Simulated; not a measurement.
Input of the run:

```
crystal:
  lattice:
    - [4.219746759, 0.0, 0.0]
    - [0.0, 4.219746759, 0.0]
    - [0.0, 0.0, 23.9514346446]
  atoms:
    - { symbol: Cm, position: [0.0, 0.0, 0.3176778589], spin: 7.5 }
    - { symbol: As, position: [0.5, 0.5, 0.3110806989], spin: -0.17 }
    - { symbol: Cm, position: [0.5, 0.5, 0.4371033693], spin: 7.53 }
    - { symbol: As, position: [0.0, 0.0, 0.4384651288], spin: -0.13 }
    - { symbol: Cm, position: [0.0, 0.0, 0.5628966051], spin: 7.53 }
    - { symbol: As, position: [0.5, 0.5, 0.5615347535], spin: -0.13 }
    - { symbol: Cm, position: [0.5, 0.5, 0.6823221421], spin: 7.5 }
    - { symbol: As, position: [0.0, 0.0, 0.6889194435], spin: -0.17 }
basis:
  ecutwfc: 420
kpoints:
  mp_grid: { grid: [6, 6, 1] }
  band_path:
    path: [[0.5, 0, 0], [0, 0, 0], [0.5, 0.5, 0], [0.5, 0, 0]]
    npoints: 12
hamiltonian:
  xc: pbe
  hubbard: { sites: [{ species: Cm, l: f, u_eff: 4.0 }] }
scf:
  occupations: { method: gaussian, width: 0.1 }
  lower_state_search: "off"
  n_extra_bands: 42
output:
  forces: true
  eigenvalues: true
  hubbard: { sites: [{ species: Cm, l: f }] }
  populations: true
  fatbands: true
  write_density: true
  write_potential: true
  elf: true
  volumetric_format: npy
magnetization:
  spin_polarized: true
efield:
  axis: 3
  dipole_correction: true
  ramp_width: 0.04
checkpoint:
  read: start.run
  write: ck
  compress: false
  write_wavefunctions: false
  write_every: 100000
```

Launched with:
```bash
dft run input.yaml --threads 4 --pin off --max-ram 10240MiB --backend cpu --events-out ev --progress --plain --runs-dir out
```

What does the potential across the slab give for the work function?

The work function is 3.99 eV, the same on both faces. The two vacuum levels agree, so the slab has no net dipole along its normal. The outermost atoms are 9.0 Å apart, which leaves 14.9 Å of vacuum in a cell 24.0 Å high.

The run may have settled in a state above the lowest, so this need not be the ground state. Spin-orbit coupling is left out, which matters for Cm.

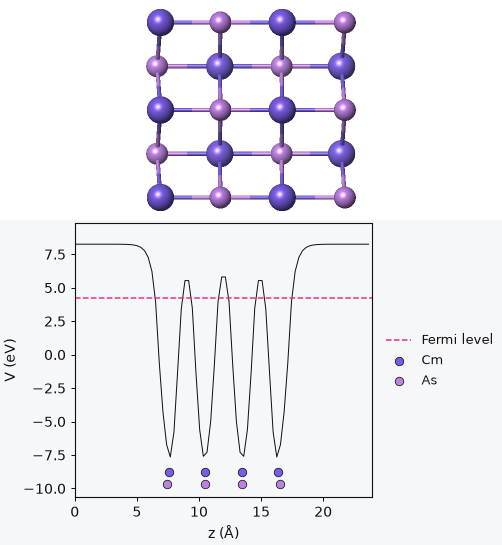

Plane-averaged electrostatic potential energy of an electron across the slab; circles at the bottom mark the heights of the atoms. The structure is drawn too.

Cost: the calculation behind this (8 atoms in its input, 2 SCF iterations) took 61 s of wall time on 4 threads of Intel Xeon 6975P-C (Granite Rapids), with a peak memory of 3.3 GiB. The host was shared with other jobs. The program was a development build.
